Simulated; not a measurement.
TiTc₂ (I4/mmm, No. 139): the geometry relaxed at fixed volume with the program, DFT PBEsol, scalar-relativistic, plane waves, PAW; the starting structure was generated, so it need not be a known form of this composition.

```yaml
crystal:
  lattice:
    - [3.01010, 0.00000, 0.00000]
    - [0.00000, 3.01010, 0.00000]
    - [0.00000, 0.00000, 9.10762]
  atoms:
    - { symbol: Ti, position: [0.00000, 0.00000, 0.00000] }
    - { symbol: Tc, position: [0.00000, 0.00000, 0.33356] }
    - { symbol: Tc, position: [0.50000, 0.50000, 0.16644] }
    - { symbol: Ti, position: [0.50000, 0.50000, 0.50000] }
    - { symbol: Tc, position: [0.50000, 0.50000, 0.83356] }
    - { symbol: Tc, position: [0.00000, 0.00000, 0.66644] }
```

> What will a dark-field STEM-like image along [111] show? The image is simulated as a sum over atoms of Z^1.6, blurred by a 0.72 Å probe (no channelling). The probe carries 25 % of its weight in a tail 2.5 times as wide. A slight drift was added.

The columns repeat on a centred rectangular net of 3.86 × 4.26 Å (plane group c2mm). The brightest columns hold 1 Tc per repeat; in falling brightness follow 1 Ti (about 35 %). Brightness is counted from the darkest point of the image. The shortest distance between visible columns is 1.28 Å in projection. Along the beam the structure repeats every 5.03 Å (by the cell; the image doesn't show it).

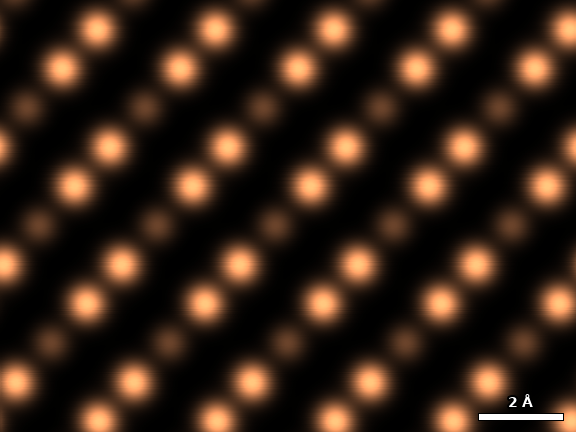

The simulated image.

The PBEsol fixed-volume relaxation behind this (3 atoms in its input) took 43 s (wall time) on 4 threads (processor not recorded). The program was a development build.
